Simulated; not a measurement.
# Atoms in HfC

HfC in the tetragonal space group P4/nmm, with a = 4.248 Å and c = 2.859 Å. This is the relaxed structure, by PBEsol.

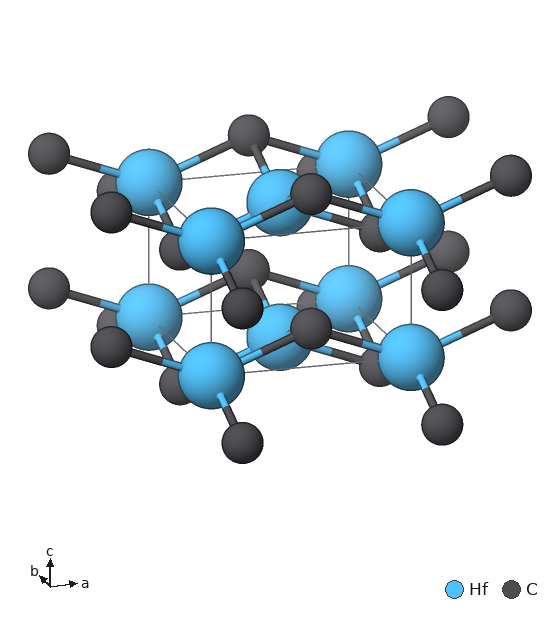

Thin lines mark the conventional cell. Atoms beyond the cell are drawn where they complete the neighbours of those inside.

Each Hf has four C neighbours, 2.27 Å away. Each C is bound to four Hf. The bonds drawn link the atoms into layers; none run from one layer to the next.

With 2 formula units in a cell of 51.6 Å³ the density is 12.26 g/cm³. This arrangement was built for the calculation; it isn't taken from a measured crystal.

Cost of the run (cell relaxation, PBEsol, HfC, 4 atoms, k-mesh 14×10×10, cutoff 420 eV): 40 s of wall time on 4 threads of Arm Neoverse V2, shared host.
